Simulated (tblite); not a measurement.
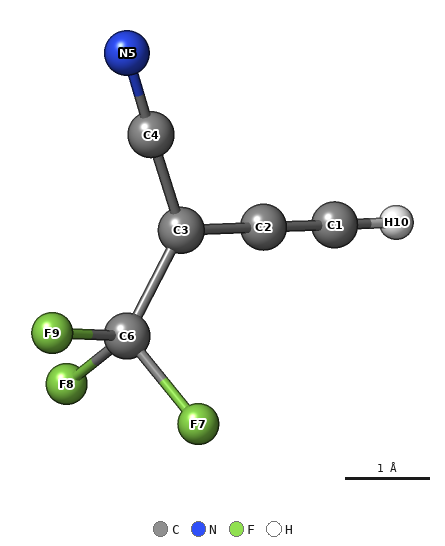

*The input geometry (ball-and-stick view, seen at a tilt; atoms are numbered from 1 in the order of the input).*

**Molecular dynamics of C$_{5}$HF$_{3}$N (charge −1)**

The run: molecular dynamics of C$_{5}$HF$_{3}$N, charge −1, SMILES C#C[C-](C#N)C(F)(F)F. Method and program: GFN2-xTB Langevin dynamics, gas phase (tblite 0.8.0).

### Input file
```
{"job": {"kind": "md", "xc": "GFN2-xTB", "basis": "xTB", "temperature": 600, "steps": 2000, "every": 50}, "charge": -1, "multiplicity": 1}
C      2.415796    -0.085905    -0.200474
C      1.228360     0.122578    -0.170567
C     -0.150266     0.358135    -0.129007
C     -0.645060     1.630929     0.032799
N     -1.043882     2.712282     0.176093
C     -1.051436    -0.761111    -0.284795
F     -0.864617    -1.807858     0.608377
F     -0.967053    -1.444042    -1.501187
F     -2.362195    -0.458677    -0.175789
H      3.449237    -0.261677    -0.230819
```

The first line tells a small driver script what to run in tblite; the rest is the geometry in Å.

Launched with:
```bash
OMP_NUM_THREADS=1 python <driver script> task.json out
```

### What the program printed
```
t/fs     T/K      E/eV
    0.0   508.5   -774.47925
   25.0   323.3   -774.17089
   50.0   457.6   -774.13950
   75.0   469.8   -774.10625
  100.0   521.1   -774.05189
  125.0   527.2   -773.88279
  150.0   685.3   -773.77814
  175.0   900.4   -773.86502
  200.0   619.3   -773.70749
  225.0   545.6   -773.37258
  250.0   536.9   -773.40752
  275.0   915.6   -773.72658
  300.0   603.0   -773.34096
  325.0   536.4   -773.43442
  350.0   530.8   -773.70443
  375.0   592.1   -773.86338
  400.0   466.8   -773.99118
  425.0   428.1   -773.73067
  450.0   531.3   -773.94617
  475.0   476.1   -774.08553
  500.0   658.9   -774.13809
  525.0   427.1   -773.72364
  550.0   771.3   -773.99428
  575.0   444.5   -773.64511
  600.0   724.0   -773.93671
  625.0   523.1   -773.81847
  650.0   633.4   -773.96423
  675.0   558.8   -773.46134
  700.0   782.7   -773.62030
  725.0   683.6   -773.77614
  750.0   907.8   -774.17409
  775.0   814.1   -773.85182
  800.0   848.1   -773.93684
  825.0   949.9   -773.98900
  850.0   884.2   -773.74543
  875.0   366.9   -773.89388
  900.0   520.5   -773.80476
  925.0   770.0   -773.80657
  950.0   771.8   -773.61113
  975.0   642.4   -773.14431
 1000.0   729.9   -773.32973
```

### Trajectory as extended XYZ (Å, eV, eV/Å), 20 of the 41 frames kept, from step=0 to step=40
```
10
Properties=species:S:1:pos:R:3:forces:R:3 step=0 time_fs=0.0 energy=-774.47925 temperature=508.5
C     2.4158   -0.0859   -0.2005   -0.0029  -0.0014  -0.0006
C     1.2284    0.1226   -0.1706   -0.0015   0.0045   0.0025
C    -0.1503    0.3581   -0.1290   -0.0005  -0.0004   0.0016
C    -0.6451    1.6309    0.0328    0.0009   0.0012   0.0003
N    -1.0439    2.7123    0.1761    0.0016  -0.0039  -0.0026
C    -1.0514   -0.7611   -0.2848    0.0030  -0.0051   0.0025
F    -0.8646   -1.8079    0.6084   -0.0005   0.0017  -0.0034
F    -0.9671   -1.4440   -1.5012   -0.0013   0.0019   0.0001
F    -2.3622   -0.4587   -0.1758    0.0028   0.0012   0.0003
H     3.4492   -0.2617   -0.2308   -0.0015   0.0002  -0.0005
10
Properties=species:S:1:pos:R:3:forces:R:3 step=2 time_fs=50.0 energy=-774.13950 temperature=457.6
C     2.3891    0.1598   -0.4273    2.3173  -0.5106   0.1543
C     1.2041    0.2889   -0.3402   -1.3378  -0.4871   0.5457
C    -0.1904    0.3175   -0.1550    1.8892   0.0639  -0.0678
C    -0.6890    1.5056    0.2376   -0.1186   0.5183  -0.1248
N    -0.9756    2.5985    0.4582   -0.5216   1.1947   0.4965
C    -0.9912   -0.8240   -0.2724   -2.2240   0.1285  -1.2363
F    -0.9789   -1.8320    0.6410    0.0371  -0.2191   0.4314
F    -0.8655   -1.5067   -1.4580    0.2419  -0.4227  -0.1716
F    -2.3498   -0.4140   -0.3299    0.6678  -0.6977   0.3991
H     3.4310   -0.0624   -0.2415   -0.9512   0.4318  -0.4263
10
Properties=species:S:1:pos:R:3:forces:R:3 step=4 time_fs=100.0 energy=-774.05189 temperature=521.1
C     2.3701   -0.0477   -0.3882    2.3236  -0.1069  -0.9326
C     1.1985    0.1422   -0.2496   -2.8483   0.3145  -0.3116
C    -0.2322    0.3631   -0.1686    3.3329   1.5109   0.9937
C    -0.5384    1.6171    0.3475   -1.9423   0.1332  -0.1524
N    -1.0650    2.6194    0.6580    1.0684  -0.9079  -0.1821
C    -1.0744   -0.7482   -0.3444    0.2241  -0.2218  -0.7537
F    -1.1252   -1.7278    0.5987   -0.1874  -0.6061   1.2688
F    -0.6420   -1.5444   -1.4074   -0.4023   0.1582  -0.4766
F    -2.3524   -0.4196   -0.5453   -0.7226  -0.1582  -0.3255
H     3.3245   -0.0485   -0.9083   -0.8462  -0.1158   0.8721
10
Properties=species:S:1:pos:R:3:forces:R:3 step=6 time_fs=150.0 energy=-773.77814 temperature=685.3
C     2.2307   -0.0847   -0.4102   -0.5160   1.0969   0.1214
C     1.0887    0.2097   -0.0570    4.3991  -0.6597  -1.5568
C    -0.2593    0.3760   -0.0115    0.4143   1.3253   1.0055
C    -0.6144    1.6374    0.4072   -1.0353  -1.4995  -0.3984
N    -1.0585    2.6647    0.6648   -0.1776   1.4436   0.4630
C    -0.9644   -0.7380   -0.3965   -2.1265  -1.7235  -0.6469
F    -1.2897   -1.7443    0.6301    0.9164  -0.2424  -0.0688
F    -0.4394   -1.4956   -1.4417   -0.1015   0.2340   1.0200
F    -2.2376   -0.5406   -0.7608   -0.9098   0.6030  -0.7259
H     3.1761    0.1185   -0.9070   -0.8630  -0.5778   0.7870
10
Properties=species:S:1:pos:R:3:forces:R:3 step=8 time_fs=200.0 energy=-773.70749 temperature=619.3
C     2.2681   -0.0462   -0.3417    0.0715   1.6429   0.8551
C     1.0806    0.2478   -0.1896    3.9150  -0.6568   0.1550
C    -0.2342    0.2589    0.1918   -0.5004   1.0942  -0.5240
C    -0.7371    1.5018    0.4412    0.2877   1.0359   0.2226
N    -0.8951    2.6232    0.6940   -0.4844   0.1458   0.1860
C    -1.0225   -0.7297   -0.4140   -0.6310  -1.5199   0.9253
F    -1.2316   -1.7666    0.5052   -0.2501  -1.1336   0.5920
F    -0.5194   -1.3808   -1.4454    1.0379  -0.7437  -1.3326
F    -2.2646   -0.4996   -0.7914   -1.7587   1.0145  -0.3458
H     3.3375    0.2223   -0.1752   -1.6875  -0.8793  -0.7337
10
Properties=species:S:1:pos:R:3:forces:R:3 step=11 time_fs=275.0 energy=-773.72658 temperature=915.6
C     2.4166    0.5959    0.0073   -0.1568  -1.5125  -0.6347
C     1.2614    0.1968   -0.0442   -0.7054   0.0306  -0.6385
C    -0.1652    0.2101   -0.1350    0.8064   2.6425   1.6357
C    -0.5987    1.4197    0.4846   -0.9544   1.2421   1.7750
N    -0.9001    2.3645    1.1549    0.9729  -2.9295  -2.4535
C    -1.0599   -0.8302   -0.4965   -0.6899   0.8154  -1.5553
F    -1.2897   -1.8590    0.3310    0.1800  -0.8572   0.2937
F    -0.6720   -1.4597   -1.7405   -0.4679   0.0934   1.0116
F    -2.3665   -0.3673   -0.7391    1.0615  -0.3087   0.0021
H     3.3830    0.2763   -0.3122   -0.0464   0.7839   0.5639
10
Properties=species:S:1:pos:R:3:forces:R:3 step=13 time_fs=325.0 energy=-773.43442 temperature=536.4
C     2.3845    0.2480    0.2061   -0.9160  -0.6373  -0.9812
C     1.2051    0.4546   -0.0725    3.3535  -1.7715  -0.1705
C    -0.1393    0.4140   -0.3747   -1.4412   2.3552   2.7561
C    -0.6893    1.2146    0.7222    0.9018  -2.2842  -3.8697
N    -1.1187    2.0437    1.3668   -0.9738   1.9090   2.0510
C    -0.9572   -0.7009   -0.6488   -1.6742  -0.4640  -0.8598
F    -1.0311   -1.7698    0.3041   -0.4168   0.4467  -0.0067
F    -0.8032   -1.4361   -1.7764    0.7179   0.1429  -0.2389
F    -2.3018   -0.2428   -0.8619    1.0653  -0.7435   0.8382
H     3.3574   -0.2015    0.0673   -0.6164   1.0468   0.4815
10
Properties=species:S:1:pos:R:3:forces:R:3 step=15 time_fs=375.0 energy=-773.86338 temperature=592.1
C     2.4428    0.3501    0.0967   -4.0342  -0.1831  -0.9204
C     1.2482    0.2462   -0.2099    2.0547   0.5851   1.0411
C    -0.1295    0.4682   -0.1836   -0.0817  -0.9859  -0.9828
C    -0.7568    1.3449    0.6336    0.9490  -0.9586  -0.6441
N    -1.3824    1.9037    1.4043   -1.5731   1.9586   1.7688
C    -0.9947   -0.6499   -0.5529    0.3992  -0.4937  -1.6568
F    -1.0583   -1.6941    0.3318   -0.1837  -0.2421   0.4540
F    -0.6290   -1.3032   -1.7183    1.4047  -0.3812  -0.1987
F    -2.2617   -0.4384   -0.9469   -1.0664   1.0186   1.1241
H     3.3855    0.0051    0.0570    2.1316  -0.3177   0.0148
10
Properties=species:S:1:pos:R:3:forces:R:3 step=17 time_fs=425.0 energy=-773.73067 temperature=428.1
C     2.3524    0.2376   -0.1918   -2.7916  -0.1815   1.0451
C     1.1450    0.4142   -0.2411   -0.5212   0.4320   0.5250
C    -0.2575    0.4625   -0.0837    2.3714  -1.1238  -0.6264
C    -0.8980    1.2016    0.8622   -0.3266   0.7663   0.2612
N    -1.4187    1.9678    1.5645    0.0374  -0.2137   0.0267
C    -0.8653   -0.7404   -0.6569   -1.4051   1.9793   2.3635
F    -1.1777   -1.7022    0.3250    1.0993  -1.3122  -0.1178
F    -0.3883   -1.2482   -1.7549    0.8277  -1.0525  -0.5652
F    -2.1334   -0.4317   -0.9206   -2.2593   0.4661  -1.4476
H     3.1269    0.3232   -0.8007    2.9680   0.2399  -1.4644
10
Properties=species:S:1:pos:R:3:forces:R:3 step=19 time_fs=475.0 energy=-774.08553 temperature=476.1
C     2.3826    0.4362   -0.6841   -2.2156  -0.1408   1.1897
C     1.2983    0.3172   -0.1105    0.1265   0.7135  -1.5077
C    -0.1325    0.4674   -0.0563    0.3623  -0.8368   1.0255
C    -0.7964    1.1689    0.9640    1.1755  -1.0902  -1.6170
N    -1.4565    1.7364    1.7125   -0.6582   0.8283   0.9697
C    -0.9805   -0.6221   -0.5688    1.9895  -0.9520  -0.2096
F    -1.3656   -1.7243    0.2548    0.1034   0.3591   0.4704
F    -0.3721   -1.3868   -1.5835   -0.2906   0.8554   0.2747
F    -2.1325   -0.2246   -1.0362   -1.2583   0.4273  -0.6349
H     3.4011    0.4151   -0.8738    0.6657  -0.1637   0.0391
10
Properties=species:S:1:pos:R:3:forces:R:3 step=21 time_fs=525.0 energy=-773.72364 temperature=427.1
C     2.2960    0.8295   -0.7062   -1.4924  -0.1863  -0.2439
C     1.0865    0.6284   -0.6123    1.0877  -0.7992   1.3290
C     0.0651    0.0942    0.2235   -0.1841   1.5095  -1.2427
C    -0.6456    1.0849    0.9029   -2.0100   0.2338   1.4408
N    -1.4864    1.6415    1.5061    1.6474  -0.3718  -0.6925
C    -0.9124   -0.7814   -0.3931    0.0972  -0.2978  -1.9555
F    -1.3643   -1.7200    0.4416   -0.4509  -0.2740  -0.2445
F    -0.4352   -1.4410   -1.5510   -0.1970   0.1226   1.3039
F    -2.1000   -0.2038   -0.9962    0.5870  -0.3984   0.8038
H     2.9751    1.3002   -1.3273    0.9151   0.4614  -0.4984
10
Properties=species:S:1:pos:R:3:forces:R:3 step=23 time_fs=575.0 energy=-773.64511 temperature=444.5
C     2.0062    1.0052   -1.2073    3.0869  -0.9462  -1.7779
C     1.2396    0.5995   -0.3562   -0.0512  -0.2530  -0.7115
C    -0.0091    0.3058    0.0540   -3.5314  -1.3878   1.3983
C    -0.7387    1.0848    0.9609    1.2303  -1.0178  -0.8367
N    -1.2880    1.7459    1.7239   -0.6115   0.6914   0.7602
C    -0.8611   -0.8573   -0.4768   -0.6450   3.0211   1.2607
F    -1.2916   -1.8155    0.4090    0.3608   0.2986  -0.1689
F    -0.3998   -1.4856   -1.5142    0.2656  -0.6246  -0.9436
F    -2.1972   -0.2844   -0.8671    1.3611  -0.9164   0.0467
H     3.0105    0.6967   -1.6462   -1.4656   1.1348   0.9729
10
Properties=species:S:1:pos:R:3:forces:R:3 step=25 time_fs=625.0 energy=-773.81847 temperature=523.1
C     2.1309    0.5090   -1.1937   -2.2666  -0.2913   0.6543
C     1.0282    0.4798   -0.6230    2.4956   0.4761  -0.8339
C    -0.1676    0.4150    0.1335    0.3834  -2.0196  -1.0088
C    -0.4492    1.1702    1.2527   -0.5408  -0.8583  -1.7405
N    -0.9615    1.9160    1.9685   -0.0103   0.6359   1.2310
C    -0.9701   -0.7518   -0.4049   -0.7862   1.0447  -1.3411
F    -1.2965   -1.9007    0.2759    0.3635   0.7384   0.2796
F    -0.4985   -1.2255   -1.6099    0.4897   0.0404   0.8823
F    -2.2887   -0.3734   -0.9179    0.5040   0.0618   1.0241
H     2.8818    0.5028   -1.9697   -0.6323   0.1719   0.8530
10
Properties=species:S:1:pos:R:3:forces:R:3 step=27 time_fs=675.0 energy=-773.46134 temperature=558.8
C     1.9577    0.4539   -1.5196   -0.0264  -0.4888   0.6324
C     1.0068    0.5660   -0.7646   -1.2669  -0.6447   0.8788
C    -0.2178    0.3598   -0.0159    1.6337  -0.4394  -1.4270
C    -0.4856    1.0855    1.1157    1.1545   0.9516   0.4359
N    -0.3302    1.8460    1.9830   -0.6767  -0.3749  -0.0527
C    -0.9425   -0.7774   -0.4161   -1.1326   0.0723  -0.7166
F    -1.2537   -1.7589    0.4969    0.1271   0.6712  -1.0598
F    -0.6059   -1.3654   -1.6314   -0.6708   0.4990   1.8844
F    -2.5244   -0.2093   -0.6593    0.8266  -0.9336  -0.0937
H     2.8563   -0.1102   -1.5974    0.0316   0.6872  -0.4817
10
Properties=species:S:1:pos:R:3:forces:R:3 step=29 time_fs=725.0 energy=-773.77614 temperature=683.6
C     2.0799    0.4464   -1.5446    3.2346   0.6492  -2.6683
C     1.0663    0.2364   -0.9631   -2.3551   0.6067   2.2098
C    -0.0203    0.2321   -0.0145    0.0377  -0.5382  -0.5649
C    -0.1335    1.1284    1.0681    0.2485  -1.4055  -0.9111
N    -0.2029    1.7568    2.0350   -0.0135   0.2893  -0.0213
C    -1.0188   -0.7194   -0.3792   -1.8700   0.8421   0.9298
F    -1.5614   -1.6101    0.6628    0.8819   0.9991  -1.6123
F    -0.8723   -1.3456   -1.5310    0.5883  -0.8924   0.4006
F    -2.4621   -0.1210   -0.7815    0.7938  -0.0589   0.7081
H     2.8911    0.6266   -2.3032   -1.5463  -0.4915   1.5296
10
Properties=species:S:1:pos:R:3:forces:R:3 step=32 time_fs=800.0 energy=-773.93684 temperature=848.1
C     1.8121    0.1118   -2.0730    4.2693   0.1403  -2.9788
C     1.0413    0.1114   -1.1786   -1.7669  -0.0926   2.3230
C     0.0764    0.1851   -0.2130   -1.9515  -0.2927   1.2541
C     0.1334    1.0748    0.8686   -0.0522  -2.4847  -3.2309
N     0.2181    1.7187    1.7986    0.1978   1.9764   2.5772
C    -1.1648   -0.6205   -0.2656   -0.1619   0.7942   0.8805
F    -1.5555   -1.1647    1.0093    0.1240   0.8417  -1.2733
F    -1.2978   -1.6378   -1.0845    1.1706  -1.5687  -0.6514
F    -2.2990    0.0760   -0.7448   -0.2253   0.7402   1.0183
H     2.8492    0.0277   -2.4403   -1.6040  -0.0542   0.0813
10
Properties=species:S:1:pos:R:3:forces:R:3 step=34 time_fs=850.0 energy=-773.74543 temperature=884.2
C     1.7116   -0.1507   -2.3424   -1.7220  -0.6393   1.7987
C     0.8887   -0.3116   -1.4087    3.9732   0.4070  -4.2390
C     0.0856    0.0244   -0.3972   -2.0723   0.1769   2.9359
C     0.3226    0.9060    0.6635    0.1264   0.9079  -1.2392
N     0.3082    1.8500    1.3419    0.3729  -0.4045   0.3909
C    -1.2359   -0.5866   -0.1254    1.1322   1.0524   0.2994
F    -1.4204   -0.6817    1.2712   -0.6483  -0.6574  -1.4394
F    -1.4007   -1.7914   -0.7235   -0.8082   0.5070   0.5493
F    -2.2998    0.2863   -0.5236    0.2641  -1.3102   0.2680
H     2.4618   -0.3435   -3.0909   -0.6181  -0.0399   0.6753
10
Properties=species:S:1:pos:R:3:forces:R:3 step=36 time_fs=900.0 energy=-773.80476 temperature=520.5
C     1.5233   -0.5181   -2.5558   -1.3177   1.6060   2.4651
C     0.9185   -0.1615   -1.5026    1.6688  -1.2478  -4.3333
C     0.1804    0.0258   -0.3694   -1.0138   1.5370   2.0622
C     0.2703    1.2395    0.4040   -0.1060  -0.7462   1.0914
N     0.2376    2.0379    1.2740    0.2332  -1.2224  -1.9625
C    -1.1627   -0.5844   -0.0148    1.2797  -0.6144  -0.7978
F    -1.3228   -0.8227    1.3122    0.0816  -0.1596  -0.0025
F    -1.5055   -1.8126   -0.6192    0.4949   1.0909   0.4261
F    -2.1829    0.2313   -0.3200   -0.8390   0.2292  -0.2431
H     1.9004   -0.3018   -3.5621   -0.4817  -0.4725   1.2943
10
Properties=species:S:1:pos:R:3:forces:R:3 step=38 time_fs=950.0 energy=-773.61113 temperature=771.8
C     1.0797   -0.4909   -2.5756    1.4321   0.1273  -1.7194
C     0.6865   -0.1795   -1.4965   -0.2109   1.5374   2.5221
C     0.0504    0.2150   -0.2993    1.9516   2.4693   0.7735
C     0.3710    1.3777    0.5367   -0.7930   0.4924   1.2886
N     0.4596    2.2530    1.3532   -0.0662  -3.2545  -3.2695
C    -1.0557   -0.5703   -0.0873   -2.6325  -1.3473   1.4947
F    -1.2695   -1.1407    1.3032    0.3960   0.3223  -1.0307
F    -1.2001   -1.6527   -0.8834    0.2193   0.0702   0.3642
F    -2.3252    0.0160   -0.1936   -0.0476   0.1994   0.1164
H     1.8740   -0.4617   -3.2601   -0.2488  -0.6166  -0.5399
10
Properties=species:S:1:pos:R:3:forces:R:3 step=40 time_fs=1000.0 energy=-773.32973 temperature=729.9
C     0.9991   -0.3836   -2.4676    0.0090  -0.4638  -1.8801
C     0.5952    0.2405   -1.5485   -0.5821   1.5814   3.2468
C    -0.0191    0.3399   -0.3179   -0.3996   1.6534   2.4686
C     0.1193    1.2339    0.7927    2.0248   1.8645  -0.9572
N     0.5343    2.1084    1.4895   -1.4935  -2.5449  -1.4504
C    -1.0540   -0.5879   -0.1174   -1.1835  -2.3064   0.3604
F    -1.1714   -1.0831    1.1702   -0.0613   0.1696  -0.5216
F    -1.0058   -1.8143   -0.9035   -0.3875   1.8515   0.9472
F    -2.3592   -0.0752   -0.3273    0.1589  -0.6618  -0.1989
H     1.8253   -0.7156   -2.9056    1.9149  -1.1436  -2.0147
```

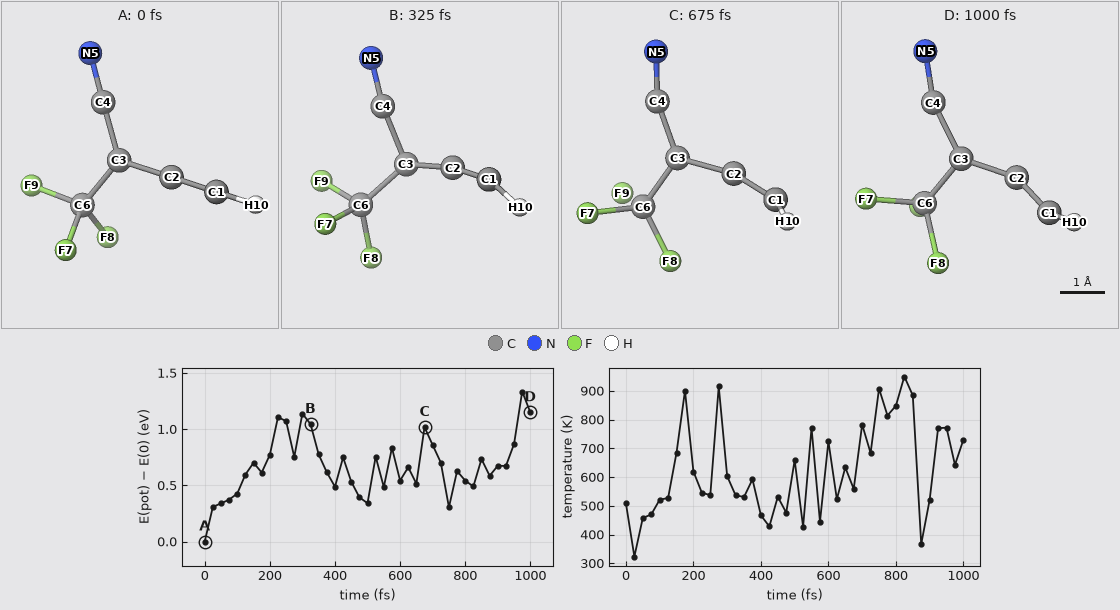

*Frames of the molecular dynamics (ball-and-stick, seen at a tilt) above the curves, on which the letters mark them.*

The trajectory kept here has 41 frames over 1000 fs. The temperature starts at 508 K, ranges from 323 to 950 K and averages 686 K over the second half. The potential energy ends 1.150 eV above its first value. After an unweighted best fit of the last frame on the first, the root-mean-square displacement is 0.85 Å, and F8 has moved furthest (1.49 Å).

### Results in brief

- outcome: finished
- mean temperature over the second half: 686 K
- trajectory: 41 frames kept, 1000 fs
- hardware: 1 CPU thread, shared host
- wall time: 32 s
- peak memory: 0.18 GiB
